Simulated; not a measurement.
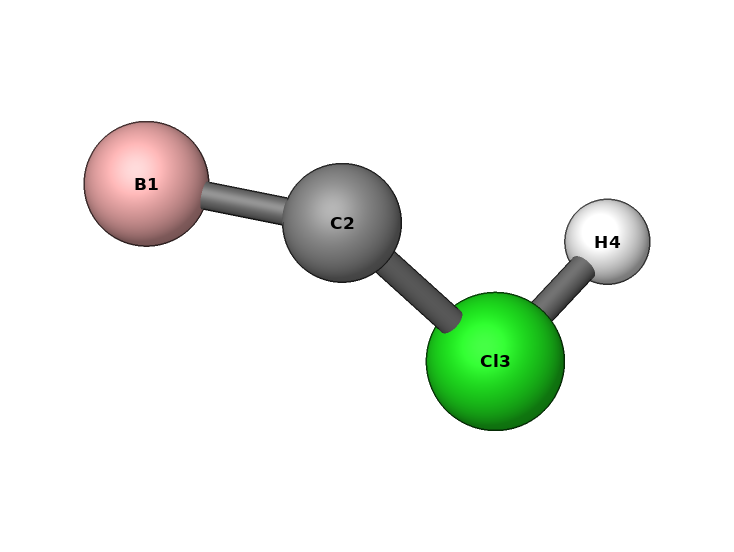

The questions are on Mulliken charges. State: charge +1, singlet. Computed geometry: PBE0-D4/def2-TZVP optimisation. No frequency run is at hand to confirm it as a minimum. Method: RKS PBE0-D4/def2-TZVP.

Give the Mulliken charges atom by atom.

```json
{"atom": "B1", "value (e)": "0.33"}
{"atom": "C2", "value (e)": "−0.06"}
{"atom": "Cl3", "value (e)": "0.40"}
{"atom": "H4", "value (e)": "0.33"}
```

Mulliken values depend strongly on the basis set and can even reverse the polarity of a bond.

Timing: the PBE0-D4/def2-TZVP run behind this (4 atoms in its input) took 8.5 s of wall time on 2 threads of Arm Neoverse V1. The host was shared, and the program was a development build.
